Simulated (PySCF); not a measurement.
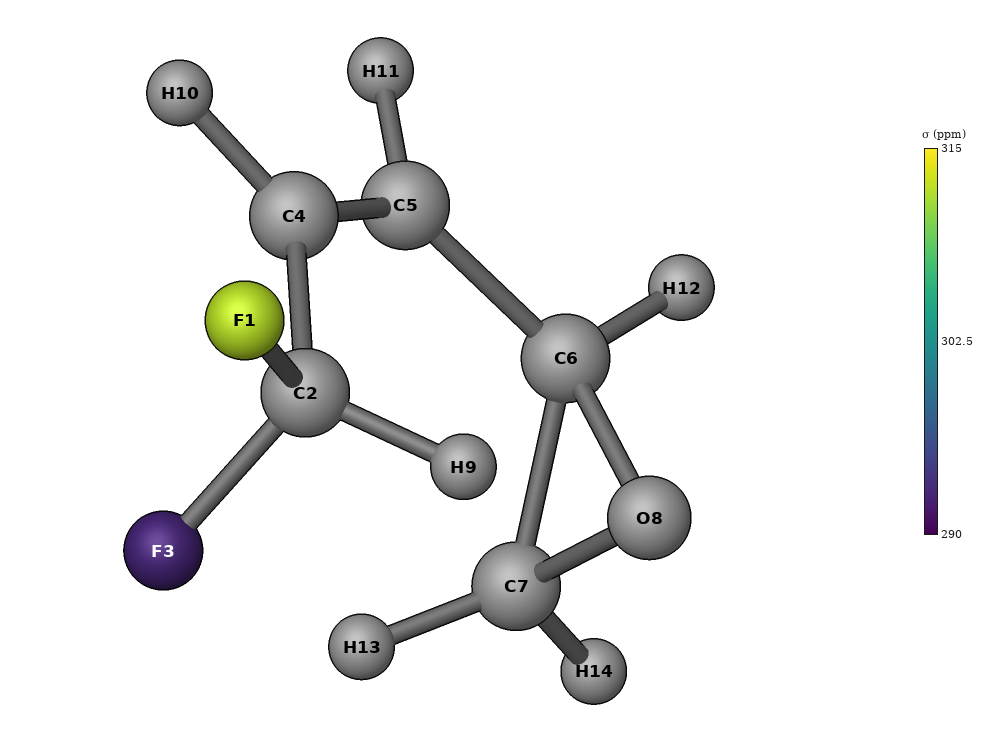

Atoms are coloured by their isotropic NMR shieldings (F only, the others grey). Computed geometry: GFN2-xTB optimisation. No frequency run is at hand to confirm it as a minimum. Properties computed with GIAO PBE0/pcSseg-1 NMR shielding, non-relativistic, gas phase (PySCF 2.14.0).

List the isotropic NMR shieldings of the F atoms.

```
atom  σ (ppm)
  F1    312.3
  F3    292.8
```

The PBE0/pcSseg-1 NMR shielding run behind this (14 atoms in its input) took 16 s of wall time on one thread (processor not recorded).
